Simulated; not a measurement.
## Run report: ScS, single-point calculation

ScS (2 atoms in the cell), computed with DFT PBEsol, scalar-relativistic, plane waves, PAW, no spin polarisation.

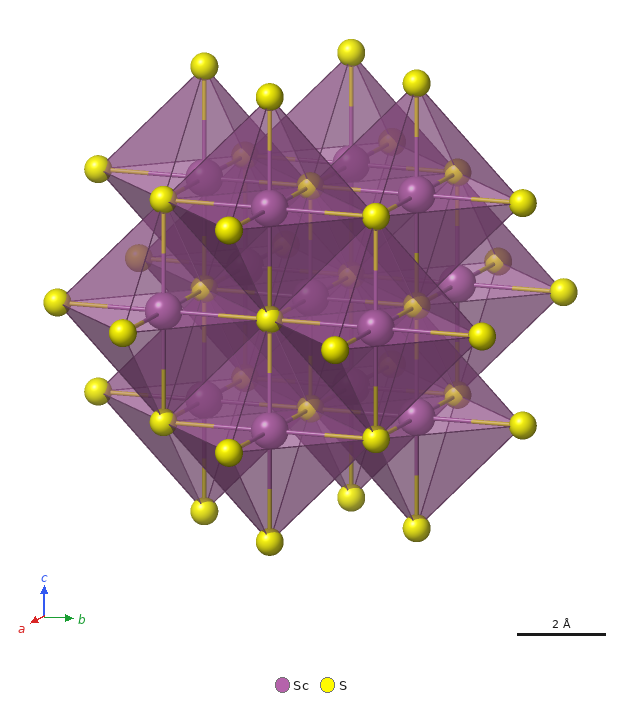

Fig. 1: The structure (polyhedral view of the cell 4 times as large as that of the calculation, set on its symmetry axes, seen slightly off an axis; polyhedra are completed across the faces of the cell).

**Summary**

- outcome: converged
- space group (tolerance 0.01 Å): Fm-3m (225)
- electrons treated: 17
- free energy: −3000.2799 eV
- Fermi energy: 12.228 eV
- gap on the k-point mesh: none (metallic)
- pressure: −2.26 GPa
- largest force (length of the vector): under 0.001 eV/Å
- hardware: 8 threads of AMD EPYC (Zen 3), 32 GiB of memory available, shared host
- wall time: 0.52 s (CPU time 2.3 s)
- peak memory: 0.41 GiB

The cell holds an odd number of electrons but the run has no spin polarisation, so it comes out as a metal.

**The input**
```yaml
crystal:
  lattice:
    - [0.0, 2.591581742, 2.591581742]
    - [2.591581742, 0.0, 2.591581742]
    - [2.591581742, 2.591581742, 0.0]
  atoms:
    - { symbol: Sc, position: [0.5, 0.5, 0.5] }
    - { symbol: S, position: [0.0, 0.0, 0.0] }
basis:
  ecutwfc: 420
  ecutrho_ratio: 4
kpoints:
  mp_grid: { grid: [12, 12, 12] }
hamiltonian:
  xc: pbesol
scf:
  occupations: { method: gaussian, width: 0.05 }
output:
  forces: true
  stress: true
  eigenvalues: true
```

Launch command:
```bash
dft run input.yaml --threads 8 --pin off --max-ram 15360MiB --backend cpu --events-out ev --progress --plain --runs-dir out
```

**Log**
```
Engine: dft, x86_64-unknown-linux-gnu
Pseudopotentials: kind: paw
Pseudopotential: Sc, paw, valence charge 11, recommended cutoff 420 eV (normal), Sc.paw
Pseudopotential: S, paw, valence charge 6, recommended cutoff 420 eV (normal), S.paw
Functional definition: PBEsol
  exchange = pbesol_x
  correlation = pbesol_c
Crystal: 2 atoms, lattice volume = 34.812 Å³
Basis set: ecut = 420 eV, 701 PW (Γ), exchange–correlation on 50×50×50 points (8 copies of the dense FFT grid, shifted against one another)
Bands: 13, of which v1, the nominal top of the filled ones, is band 9 counted from 1 (8 counted from 0)
Symmetry: 48 space group operations
Space group: Fm-3m (ITA 225), of the structure as read, at distance tolerance 3.3e-5 Å
k-points: 72 of 1728
Non-local potential: Sc, projectors of the file, l = 0: 3, l = 1: 2, l = 2: 3, l = 3: 1
Non-local potential: S, projectors of the file, l = 0: 2, l = 1: 2, l = 2: 2
PAW form: soft (Blöchl's): semilocal exchange-correlation on the pseudo side does not see the compensation charge
PAW frozen core: Sc, regenerated for the run's functional, and the local potential with it (the file was generated under x = pbe(κ = 0.804, μ = 0.2195149727645171), c = pbe(β = 0.06672455060314922))
PAW frozen core: S, regenerated for the run's functional, and the local potential with it (the file was generated under x = pbe(κ = 0.804, μ = 0.2195149727645171), c = pbe(β = 0.06672455060314922))
PAW one-centre angular grid: Sc, 590 points (default); XC on 64 Gauss nodes
PAW one-centre angular grid: S, 110 points (default); XC on 64 Gauss nodes
Initial density: superposition of atomic densities (neutral atoms: chi_scale 0, normalization atom), corrected by the library's trained network
Initial wavefunctions: pseudopotential atomic-orbital guess
Functional: x = pbesol(κ = 0.804, μ = 0.12345679012345678), c = pbesol(β = 0.046)
SCF iter   1: F=—  HF=-3000.284461 eV  |F-HF|=—  |Δ(HF+E_count)|=         —  Δρ=4.31e-3  dr2=8.06e-3  ethr=1.77e-3  ⟨swp⟩=5.4  Hψ=4887  notcnv=0
preconditioner: auto → none  [insulator: Δε(μ)=0.100 eV  Ē_g=8.721 eV  σ=0.050 eV  W_gap=0.84  n_scr=8 (ndim 8)  ℏωp=18.9 eV  f_vac=0.000  D(μ)=0.25/eV (n_scr^D=0)  ε∞_Penn≈5.7]
SCF iter   2: F=—  HF=-3000.280021 eV  |F-HF|=—  |Δ(HF+E_count)|=   4.44e-3  Δρ=1.50e-3  dr2=1.02e-3  ethr=4.74e-5  ⟨swp⟩=2.6  Hψ=2215  notcnv=0  defer=27
SCF iter   3: F=—  HF=-3000.279890 eV  |F-HF|=—  |Δ(HF+E_count)|=   1.31e-4  Δρ=3.57e-4  dr2=2.04e-5  ethr=6.00e-6  ⟨swp⟩=2.0  Hψ=1205  notcnv=0  defer=27
SCF iter   4: F=—  HF=-3000.279881 eV  |F-HF|=—  |Δ(HF+E_count)|=   8.99e-6  Δρ=9.57e-5  dr2=2.67e-6  ethr=1.20e-7  ⟨swp⟩=2.0  Hψ=1195  notcnv=0  defer=27
iter 5 did not close the SCF: its close was put off for the readings that it lacked (scf_convergence_deferred on its scf_iter line)
SCF iter   5: F=-3000.279882 eV  HF=-3000.279882 eV  |F-HF|=2.91e-10  |Δ(HF+E_count)|=   4.79e-7  Δρ=5.92e-6  dr2=5.87e-9  ethr=1.57e-8  ⟨swp⟩=2.1  Hψ=1170  notcnv=0  defer=27
SCF iter   6: F=-3000.279882 eV  HF=-3000.279882 eV  |F-HF|=3.73e-10  |Δ(HF+E_count)|=   4.42e-9  Δρ=9.94e-7  dr2=4.62e-10  ethr=3.45e-11  ⟨swp⟩=3.2  Hψ=3330  notcnv=0
SCF 1 converged in 6 iterations: F = -3000.279882 eV  dr2 = 4.62e-10
  greatest PAW one-centre occupation: 0.998 electrons in one spin orbital (limit 2), on the Sc atom at site 0 (counted from 0), in its partial waves of l = 0
SCF converged after 6 iterations
Free energy (F): -3000.279882 eV
Harris-Foulkes:  -3000.279882 eV  (|F-HF|=3.73e-10)
Internal energy: -3000.279567 eV  (E = F + TS)
E sigma→0 (E₀):  -3000.279724 eV
Entropy (-TS):   -0.000315 eV (-0.157 meV/atom)
Fermi energy:    12.228434 eV
--- Per-component energies (eV) ---
  E_band       = -126.824747
  E_kinetic    = 372.799388
  E_local      = -862.913994  (includes V_loc(G=0)·N_el)
  E_nonlocal   = 111.849505
  E_hartree    = 296.203747
  E_xc         = -202.285617
  E_vxc        = -219.722321  (∫ρ·V_xc dr)
  E_paw        = -1516.420512  (= ΣΔE_a)
  E_vpaw       = -121.244998  (= ΣTr[D̂ρ^β])
  E_aug_tail   = 0.000009  (compensation charges beyond the density's cutoff)
  E_ewald      = -1199.703067
  E_core_change = 0.190974  (= ΣΔE_core)
  E_smearing   = -0.000315  (= −TS)
  E_closure    = 0.000000  (closes the sum)
  Σ components = -3000.279882   (vs F -3000.279882, Δ=0.00e0)
--- Forces (eV/Å), atoms counted from 1 ---
  atom   1  Sc     0.00000000    -0.00000000     0.00000000
  atom   2  S     -0.00000000    -0.00000000    -0.00000000
  max |Σ_I F_I| component: 4.54e-29 eV/Å
--- Stress (GPa, compression-positive) ---
       -2.262695       0.000000       0.000000
        0.000000      -2.262695       0.000000
       -0.000000      -0.000000      -2.262695
  P = ⅓ Tr σ = -2.2627 GPa (-22.627 kbar)
--- Band table (eV; the first three rows and the last of 72) ---
  k-point 0: bands = ["-37.8611", "-16.5641", "-16.5641", "-16.5641", "-3.2939", "9.2753", "9.2753", "9.2753", "11.8944", "11.8944", "11.8944", "12.4015", "12.4015"]
  k-point 1: bands = ["-37.8599", "-16.5776", "-16.5653", "-16.5653", "-3.2155", "8.7723", "9.0256", "9.0256", "12.0232", "12.0232", "12.0450", "12.7299", "12.7299"]
  k-point 2: bands = ["-37.8568", "-16.6141", "-16.5685", "-16.5685", "-2.9924", "7.7224", "8.5109", "8.5109", "12.2791", "12.3280", "12.3280", "13.5409", "13.5409"]
  k-point 71: bands = ["-37.8385", "-16.6722", "-16.6722", "-16.6338", "-1.9469", "6.4680", "6.4680", "6.8294", "13.0099", "13.0099", "14.1366", "14.5377", "14.5646"]
```
